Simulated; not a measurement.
# GdO (zincblende): one cell under locks on the spin, part 2 of 4

Task: run GdO (zincblende) at one cell with the spin set up in several ways. Cell and atoms stay fixed. The cell was built by placing the elements on the sites of a structure type; the runs don't test whether it is the stable form.

DFT PBEsol+U (U_eff = 8 eV on Gd f), plane waves, PAW, no spin–orbit coupling unless a run says so. Earlier steps stand in the parts before.

## 3. Ferromagnetic start, free, natural orbitals of the symmetric run filled by rank

File input.yaml:

```yaml
crystal:
  lattice:
    - [0.0, 2.7, 2.7]
    - [2.7, 0.0, 2.7]
    - [2.7, 2.7, 0.0]
  atoms:
    - { symbol: Gd, position: [0.0, 0.0, 0.0], spin: 7.0 }
    - { symbol: O, position: [0.25, 0.25, 0.25] }
basis:
  ecutwfc: 420
  ecutrho_ratio: 4
kpoints:
  mp_grid: { grid: [6, 6, 6] }
hamiltonian:
  xc: pbesol
  hubbard:
    sites:
      - { site: 0, l: f, u_eff: 8.0, starting_ns: [{ spin: up, occupation_matrix: s0up }, { spin: down, occupation_matrix: s0down }] }
    occupation_matrices:
      s0up:
        matrix:
          - [0.97, 0.0, 0.0, 0.0, 0.0, 0.0, 0.0]
          - [0.0, 0.97, 0.0, 0.0, 0.0, 0.0, 0.0]
          - [0.0, 0.0, 0.97, 0.0, 0.0, 0.0, 0.0]
          - [0.0, 0.0, 0.0, 0.97, 0.0, 0.0, 0.0]
          - [0.0, 0.0, 0.0, 0.0, 0.97, 0.0, 0.0]
          - [0.0, 0.0, 0.0, 0.0, 0.0, 0.97, 0.0]
          - [0.0, 0.0, 0.0, 0.0, 0.0, 0.0, 0.97]
      s0down:
        matrix:
          - [0.02, 0.0, 0.0, 0.0, 0.0, 0.0, 0.0]
          - [0.0, 0.02, 0.0, 0.0, 0.0, 0.0, 0.0]
          - [0.0, 0.0, 0.02, 0.0, 0.0, 0.0, 0.0]
          - [0.0, 0.0, 0.0, 0.02, 0.0, 0.0, 0.0]
          - [0.0, 0.0, 0.0, 0.0, 0.02, 0.0, 0.0]
          - [0.0, 0.0, 0.0, 0.0, 0.0, 0.02, 0.0]
          - [0.0, 0.0, 0.0, 0.0, 0.0, 0.0, 0.02]
    ns_hold: { iters: 10 }
scf:
  occupations: { method: gaussian, width: 0.05 }
  lower_state_search: "off"
  max_iter: 150
output:
  forces: true
  stress: true
  eigenvalues: true
  populations: true
  hubbard: { sites: [{ site: 0, l: f }] }
  write_density: true
  write_potential: true
  elf: true
  volumetric_format: npy
magnetization:
  spin_polarized: true
```

At this filling each channel is wholly full or empty, so no choice of orbitals remains. The typed matrices put 0.97 on the chosen orbitals and 0.02 on the others, and are held for 10 cycles.

Command:

```console
> dft run input.yaml --threads 2 --pin off --max-ram 3072MiB --backend cpu --events-out ev --progress --plain --runs-dir out
```

The program printed:

```text
Warning: RAYON_NUM_THREADS=2 ignored (pool sized by the plan → 2); use --threads N
Gd: projections on atomic orbitals take those of the free atom [Kr 4d10] 4f7 5s2 5p6 5d1 6s2, of charge +0.00 (hamiltonian.pseudopotentials.projection_atoms); the dataset's partial waves leave at most 2.5e-4 of an orbital's norm unspanned inside its sphere
O: projections on atomic orbitals take those of the free atom [He] 2s2 2p4, of charge +0.00 (hamiltonian.pseudopotentials.projection_atoms); the dataset's partial waves leave at most 1.9e-8 of an orbital's norm unspanned inside its sphere
Engine: dft, aarch64-unknown-linux-gnu
Pseudopotentials: kind: paw
Pseudopotential: Gd, paw, valence charge 18, recommended cutoff 420 eV (normal), Gd.paw
Pseudopotential: O, paw, valence charge 6, recommended cutoff 420 eV (normal), O.paw
Functional definition: PBEsol
  exchange = pbesol_x
  correlation = pbesol_c
Crystal: 2 atoms, lattice volume = 39.366 Å³
Basis set: ecut = 420 eV, 749 PW (Γ), exchange–correlation on 54×54×54 points (8 copies of the dense FFT grid, shifted against one another)
Bands: 20, of which v1, the nominal top of the filled ones, is band 12 counted from 1 (11 counted from 0)
Symmetry: 24 space group operations
Space group: F-43m (ITA 216), of the structure as read, at distance tolerance 3.4e-5 Å
Magnetic group: BNS 216.74 (UNI 1576), of the structure as read, at distance tolerance 3.4e-5 Å
k-points: 16 of 216 (time reversal used)
Non-local potential: Gd, projectors of the file, l = 0: 3, l = 1: 2, l = 2: 2, l = 3: 3
Non-local potential: O, projectors of the file, l = 0: 2, l = 1: 2, l = 2: 1
PAW form: soft (Blöchl's): semilocal exchange-correlation on the pseudo side does not see the compensation charge
PAW frozen core: Gd, regenerated for the run's functional, and the local potential with it (the file was generated under x = pbe(κ = 0.804, μ = 0.2195149727645171), c = pbe(β = 0.06672455060314922))
PAW frozen core: O, regenerated for the run's functional, and the local potential with it (the file was generated under x = pbe(κ = 0.804, μ = 0.2195149727645171), c = pbe(β = 0.06672455060314922))
PAW one-centre angular grid: Gd, 590 points (default); XC on 64 Gauss nodes
PAW one-centre angular grid: O, 110 points (default); XC on 64 Gauss nodes
Initial density: superposition of atomic densities (chi_scale 0.1, normalization cell, long waves kept (reshape's long-wave potential 0.00 eV rms))
Starting moments: Σ|m| = 7 μB on 1 of 2 sites
Initial wavefunctions: pseudopotential atomic-orbital guess
Functional: x = pbesol(κ = 0.804, μ = 0.12345679012345678), c = pbesol(β = 0.046)
SCF iter   1: F=—  HF=-9788.562790 eV  |F-HF|=—  |Δ(HF+E_count)|=         —  Δρ=2.63e-1 (↑2.38e-1 ↓2.63e-1)  dr2=2.22e0  dr2_m=2.20e1  M=7.861 μB ∫|m|=8.055 μB  β_m=1.00  ethr=3.10e-3  ⟨swp⟩=5.8  Hψ=2742  notcnv=0
preconditioner: auto → none  [insulator: Δε(μ)=0.101 eV  Ē_g=14.610 eV  σ=0.050 eV  W_gap=0.83  n_scr=14 (ndim 8)  ℏωp=27.8 eV  f_vac=0.000  D(μ)=0.73/eV (n_scr^D=0)  ε∞_Penn≈4.6]
SCF iter   2: F=—  HF=-9784.398118 eV  |F-HF|=—  |Δ(HF+E_count)|=    4.16e0  Δρ=2.97e-2 (↑1.95e-2 ↓2.97e-2)  dr2=3.69e-1  dr2_m=1.13e-1  M=7.886 μB ∫|m|=7.959 μB  β_m=1.00  ethr=3.10e-3  ⟨swp⟩=3.0  Hψ=1609  notcnv=0  defer=36
SCF iter   3: F=—  HF=-9787.790247 eV  |F-HF|=—  |Δ(HF+E_count)|=    3.39e0  Δρ=1.20e-2 (↑1.20e-2 ↓1.02e-2)  dr2=8.54e-2  dr2_m=2.43e-3  M=7.914 μB ∫|m|=7.949 μB  β_m=1.00  ethr=1.54e-3  ⟨swp⟩=2.0  Hψ=1258  notcnv=0  defer=36
SCF iter   4: F=—  HF=-9789.736954 eV  |F-HF|=—  |Δ(HF+E_count)|=    1.95e0  Δρ=3.80e-3 (↑3.80e-3 ↓2.56e-3)  dr2=4.20e-3  dr2_m=1.62e-3  M=7.917 μB ∫|m|=7.942 μB  β_m=0.30  ethr=3.56e-4  ⟨swp⟩=2.6  Hψ=1357  notcnv=0  defer=36
SCF iter   5: F=—  HF=-9790.609462 eV  |F-HF|=—  |Δ(HF+E_count)|=   8.73e-1  Δρ=2.45e-3 (↑2.25e-3 ↓2.45e-3)  dr2=4.89e-4  dr2_m=1.86e-3  M=7.916 μB ∫|m|=7.936 μB  β_m=0.30  ethr=1.75e-5  ⟨swp⟩=2.5  Hψ=1326  notcnv=0  defer=36
SCF iter   6: F=—  HF=-9791.020142 eV  |F-HF|=—  |Δ(HF+E_count)|=   4.11e-1  Δρ=2.65e-3 (↑2.65e-3 ↓2.40e-3)  dr2=1.43e-4  dr2_m=2.28e-3  M=7.916 μB ∫|m|=7.934 μB  β_m=0.30  ethr=2.04e-6  ⟨swp⟩=2.5  Hψ=1255  notcnv=0  defer=36
SCF iter   7: F=—  HF=-9791.221950 eV  |F-HF|=—  |Δ(HF+E_count)|=   2.02e-1  Δρ=2.34e-3 (↑2.34e-3 ↓2.32e-3)  dr2=1.35e-6  dr2_m=1.95e-3  M=7.916 μB ∫|m|=7.932 μB  β_m=0.30  ethr=5.96e-7  ⟨swp⟩=2.9  Hψ=1317  notcnv=0  defer=36
SCF iter   8: F=—  HF=-9791.322148 eV  |F-HF|=—  |Δ(HF+E_count)|=   1.00e-1  Δρ=2.08e-3 (↑1.95e-3 ↓2.08e-3)  dr2=7.12e-6  dr2_m=1.46e-3  M=7.916 μB ∫|m|=7.931 μB  β_m=0.30  ethr=5.61e-9  ⟨swp⟩=3.5  Hψ=1696  notcnv=0  defer=36
SCF iter   9: F=—  HF=-9791.371998 eV  |F-HF|=—  |Δ(HF+E_count)|=   4.99e-2  Δρ=1.85e-3 (↑1.85e-3 ↓1.66e-3)  dr2=1.50e-5  dr2_m=1.12e-3  M=7.916 μB ∫|m|=7.931 μB  β_m=0.30  ethr=5.61e-9  ⟨swp⟩=3.3  Hψ=1592  notcnv=0  defer=36
SCF iter  10: F=—  HF=-9791.396921 eV  |F-HF|=—  |Δ(HF+E_count)|=   2.49e-2  Δρ=1.41e-3 (↑1.41e-3 ↓1.41e-3)  dr2=1.05e-7  dr2_m=7.18e-4  M=7.916 μB ∫|m|=7.930 μB  β_m=0.30  ethr=5.61e-9  ⟨swp⟩=3.0  Hψ=1517  notcnv=0  defer=36
[... 1 line left out ...]
Mixer restart at iter 11: flushing history
spin-set hold released at iteration 11 (site moments contracting): the magnetisation degrees of freedom join the quasi-Newton model from the next iteration; the mixer history was flushed
SCF iter  12: F=—  HF=-9791.432179 eV  |F-HF|=—  |Δ(HF+E_count)|=         —  Δρ=8.99e-4 (↑8.98e-4 ↓8.99e-4)  dr2=4.54e-8  dr2_m=2.91e-4  M=7.917 μB ∫|m|=7.930 μB  β_m=0.30  ethr=4.38e-10  ⟨swp⟩=3.8  Hψ=1628  notcnv=0
SCF iter  13: F=—  HF=-9791.443431 eV  |F-HF|=—  |Δ(HF+E_count)|=   1.13e-2  Δρ=7.03e-4 (↑7.01e-4 ↓7.03e-4)  dr2=1.16e-7  dr2_m=1.78e-4  M=7.917 μB ∫|m|=7.930 μB  β_m=0.65  ethr=1.89e-10  ⟨swp⟩=12.7  Hψ=5893  notcnv=0
SCF iter  14: F=—  HF=-9791.454434 eV  |F-HF|=—  |Δ(HF+E_count)|=   1.10e-2  Δρ=1.54e-4 (↑1.54e-4 ↓8.70e-5)  dr2=2.02e-6  dr2_m=4.94e-6  M=7.917 μB ∫|m|=7.930 μB  β_m=0.77  ethr=1.89e-10  ⟨swp⟩=4.2  Hψ=1948  notcnv=0
SCF iter  15: F=—  HF=-9791.454436 eV  |F-HF|=—  |Δ(HF+E_count)|=   1.67e-6  Δρ=5.41e-5 (↑3.79e-5 ↓5.41e-5)  dr2=2.02e-6  dr2_m=2.44e-7  M=7.917 μB ∫|m|=7.930 μB  β_m=0.76  ethr=1.89e-10  ⟨swp⟩=3.9  Hψ=1362  notcnv=0
SCF iter  16: F=—  HF=-9791.454436 eV  |F-HF|=—  |Δ(HF+E_count)|=   3.18e-7  Δρ=5.72e-5 (↑5.72e-5 ↓4.88e-5)  dr2=3.68e-6  dr2_m=7.97e-8  M=7.917 μB ∫|m|=7.930 μB  β_m=0.60  ethr=1.89e-10  ⟨swp⟩=4.0  Hψ=1319  notcnv=0
SCF iter  17: F=—  HF=-9791.454435 eV  |F-HF|=—  |Δ(HF+E_count)|=   7.35e-7  Δρ=1.72e-5 (↑1.72e-5 ↓6.68e-6)  dr2=1.58e-7  dr2_m=2.44e-8  M=7.917 μB ∫|m|=7.930 μB  β_m=0.48  ethr=1.89e-10  ⟨swp⟩=4.0  Hψ=1183  notcnv=0
iter 18 met the thresholds in force, and the SCF goes on: an eigenvalue changes by 0.58 meV, over its tolerance of 0.50 meV (output.eigenvalues, Limitations)
SCF iter  18: F=-9791.454435 eV  HF=-9791.454435 eV  |F-HF|=1.06e-8  |Δ(HF+E_count)|=   7.95e-8  Δρ=3.83e-6 (↑3.83e-6 ↓2.25e-6)  dr2=6.86e-9  dr2_m=1.92e-9  M=7.917 μB ∫|m|=7.930 μB  β_m=0.74  ethr=1.89e-10  ⟨swp⟩=9.8  Hψ=3935  notcnv=0
SCF iter  19: F=-9791.454435 eV  HF=-9791.454435 eV  |F-HF|=6.00e-11  |Δ(HF+E_count)|=   3.06e-9  Δρ=4.47e-7 (↑4.41e-7 ↓4.47e-7)  dr2=4.89e-11  dr2_m=5.69e-11  M=7.917 μB ∫|m|=7.930 μB  ethr=2.86e-11  ⟨swp⟩=6.0  Hψ=3312  notcnv=0
SCF 1 converged in 19 iterations: F = -9791.454435 eV  dr2 = 4.89e-11
SCF converged after 19 iterations
an eigenvalue changed by more than its tolerance at an iteration that met the thresholds in force, so the SCF went on 1 time: the last check found none over its tolerance
Magnetization: 7.9166 μB (15.9583 up, 8.0417 down)
Absolute magnetization: 7.9303 μB (∫|ρ↑−ρ↓|, with the PAW one-centre terms)
Spin contamination: 0.0102 ħ² per cell (⟨S²⟩ above its minimum at these occupations)
Per-site moments (μB) at R_I (Å): [(7.019377598878801, 0.9645357934649187), (0.006008761288799205, 0.9645357934649187)]
Free energy (F): -9791.454435 eV
Harris-Foulkes:  -9791.454435 eV  (|F-HF|=6.00e-11)
Internal energy: -9791.453024 eV  (E = F + TS)
E sigma→0 (E₀):  -9791.453729 eV
Entropy (-TS):   -0.001412 eV (-0.706 meV/atom)
Fermi energy:    12.319005 eV
--- Per-component energies (eV) ---
  E_band       = -62.466139
  E_kinetic    = 579.421616
  E_local      = -2482.790719  (includes V_loc(G=0)·N_el)
  E_nonlocal   = 336.359372
  E_hartree    = 1009.446440
  E_xc         = -305.882192
  E_vxc        = -347.647319  (∫ρ·V_xc dr)
  E_hubbard    = 0.097897  (on-site DFT+U / exact-exchange correction)
  E_vhub       = -27.870931  (the Hubbard potential's part of the band-sum identity)
  E_paw        = -6497.172817  (= ΣΔE_a)
  E_vpaw       = -138.833679  (= ΣTr[D̂ρ^β])
  E_aug_tail   = 0.002409  (compensation charges beyond the density's cutoff)
  E_ewald      = -2431.631488
  E_core_change = 0.696459  (= ΣΔE_core)
  E_smearing   = -0.001412  (= −TS)
  E_closure    = -0.000000  (closes the sum)
  Σ components = -9791.454435   (vs F -9791.454435, Δ=0.00e0)
--- Specified on-site occupations, and those of the state reported ---
  electrons in the specified blocks: 6.9300 specified, 7.0167 found
  site 0 (l=f) ↑: largest change of an orbital's occupation 0.0297; electrons 6.7900 specified, 6.9961 found; spectral distance 0.0779
  site 0 (l=f) ↓: largest change of an orbital's occupation 0.0179; electrons 0.1400 specified, 0.0206 found; spectral distance 0.0453
--- Forces (eV/Å), atoms counted from 1 ---
  atom   1  Gd     0.00000000    -0.00000000    -0.00000000
  atom   2  O     -0.00000000     0.00000000     0.00000000
  max |Σ_I F_I| component: 9.25e-17 eV/Å
--- Stress (GPa, compression-positive) ---
       -3.686606       0.000000      -0.000000
        0.000000      -3.686606      -0.000000
       -0.000000      -0.000000      -3.686606
  P = ⅓ Tr σ = -3.6866 GPa (-36.866 kbar)
--- Band table (eV; the first three rows and the last of 32) ---
  k-point 0 ↑: bands = ["-33.6331", "-10.8433", "-10.8433", "-10.8433", "-7.0038", "2.6576", "2.6576", "2.6576", "2.7914", "2.7928", "2.7928", "2.7928", "6.6921", "6.6921", "6.6921", "9.9173", "14.6444", "14.6444", "16.6701", "16.6701"]
  k-point 1 ↑: bands = ["-33.6240", "-11.0876", "-10.8624", "-10.8624", "-6.7770", "2.6581", "2.6720", "2.6720", "2.7711", "2.7711", "2.7935", "2.8032", "6.4801", "6.8186", "6.8186", "10.9143", "14.2880", "14.2880", "16.1168", "17.0915"]
  k-point 2 ↑: bands = ["-33.6056", "-11.5034", "-10.9003", "-10.9003", "-6.4160", "2.6772", "2.6812", "2.6812", "2.7523", "2.7523", "2.7891", "2.7950", "6.6100", "7.0268", "7.0268", "12.2642", "14.2429", "14.2429", "15.3788", "17.1011"]
  k-point 15 ↓: bands = ["-30.3849", "-9.8714", "-8.7550", "-8.6623", "-5.3379", "6.7379", "7.5717", "7.9551", "13.2389", "13.7528", "15.8731", "15.9046", "16.0164", "16.0742", "16.0963", "16.1046", "16.2317", "16.8881", "18.0121", "19.0495"]
Occupation matrices written to <dir>
--- Löwdin populations: 2 sites ---
  site symbol       q [e]    m [muB]
     0     Gd     17.2884     7.8385
     1      O      6.6167     0.0162
  spilling = 0.003954 (of n_electrons = 24.000000)
--- Occupation matrices: 1 shell (run DFT+U table (all-electron-ortho-atomic); ε = 1.54e-5) ---
  Gd0 f_4F: site group Td (-43m)
  Gd0 f_4F up     Tr n = 6.9961  λ = 0.999 0.999 0.999 0.999 1.000 1.000 1.000  [xyz 1.00 (A1 1.00) A1(1.00) | 3× z3 0.33 (T2 1.00) T2(1.00) | 3× z(x2-y2) 0.33 (T1 1.00) T1(1.00)]
  Gd0 f_4F dn     Tr n = 0.0206  λ = 0.002 0.002 0.002 0.003 0.003 0.003 0.006  [3× z3 0.33 (T2 1.00) T2(1.00) | 3× z(x2-y2) 0.33 (T1 1.00) T1(1.00) | xyz 1.00 (A1 1.00) A1(1.00)]
  specified occupation → Gd0 f_4F up: matrix, ‖Δ‖_F = 0.0779, Tr Δ = -0.2061, displaced = 0.1030, d_λ = 0.0779; orbital distance = 0.0000
  specified occupation → Gd0 f_4F dn: matrix, ‖Δ‖_F = 0.0453, Tr Δ = +0.1194, displaced = 0.0597, d_λ = 0.0453; orbital distance = 0.0000
  Tr n, λ and their labels are of the run-group-symmetrised matrices; stabiliser: 24 of 48 elements of G0×{1,Θ} (closed), max defect 3.8e-15 at τ = 3.3e-6
```

Wall time 5.4 s (2 threads of Arm Neoverse V1, shared host); peak memory 0.33 GiB.

Result: no gap, pressure -3.7 GPa, moments in spheres Gd 7.02 μB, largest force component 0.00 eV/Å, 24 symmetry operations imposed.

The shells' filling, with natural orbitals sorted by occupation:

```
         shell  channel  electrons  over 0.8  0.2 to 0.8  under 0.2
Gd 4f (atom 1)       up       7.00         7           0          0
Gd 4f (atom 1)     down       0.02         0           0          7
```

The maps below are laid out on this run's own conventional cell (a, b, c = 5.400, 5.400, 5.400 Å).

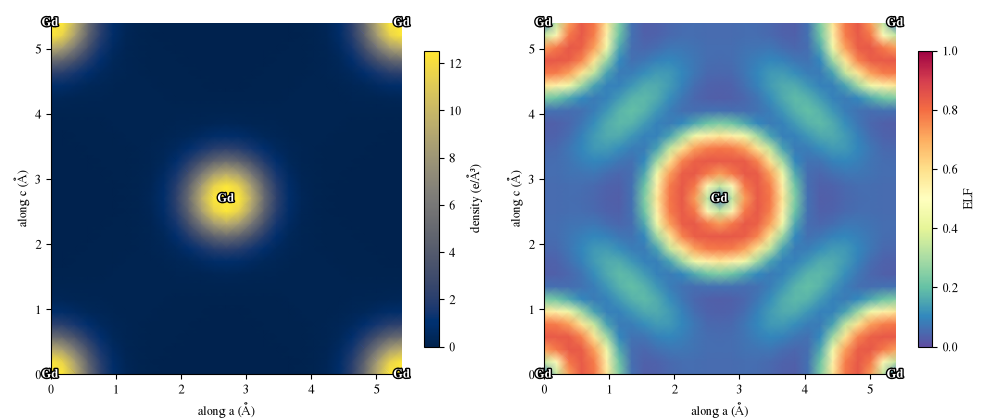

Density (left) and ELF (right) in a lattice plane of the grid's cell (edges 5.40 and 5.40 Å, at 0.000 of the third edge), which holds Gd. Only atoms in the plane are labelled. Both are smooth fields of the valence electrons: close to the nuclei they are not physical.

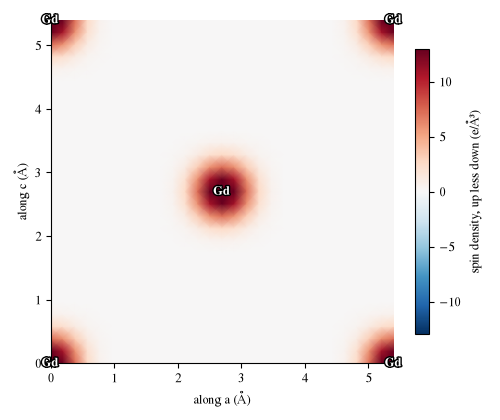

Spin density in a lattice plane of the grid's cell (edges 5.40 and 5.40 Å, at 0.000 of the third edge), which holds Gd.

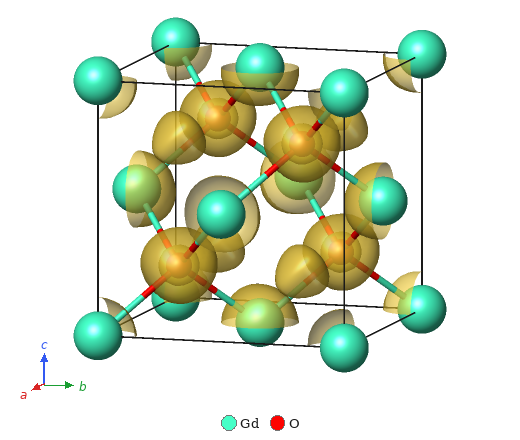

Surface of ELF = 0.76, drawn in one cell.

Maxima of ELF outside the ion cores: 0.93 between the atoms, 2.3 Å from Gd; 0.82 in the shell around O, 0.6 Å from O.

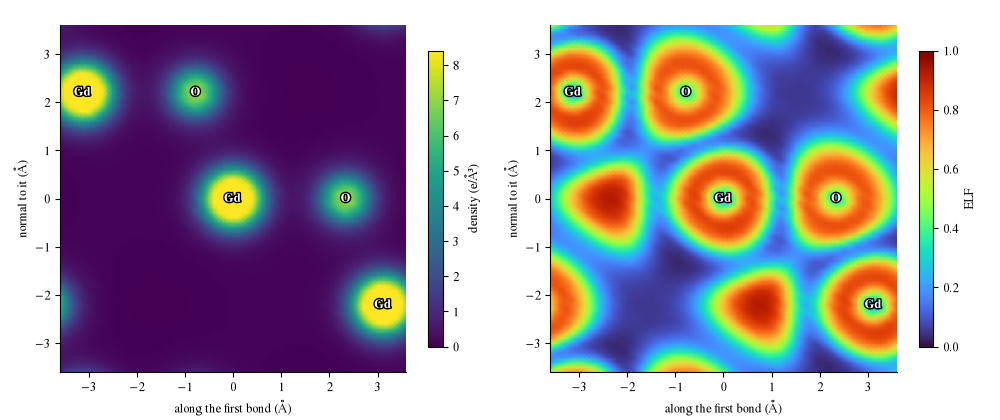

Density and ELF in the plane through atom 1 (Gd) and two of its nearest O neighbours; the density scale stops at 8.42 e/Å³.

(Continued in part 3 of 4.)
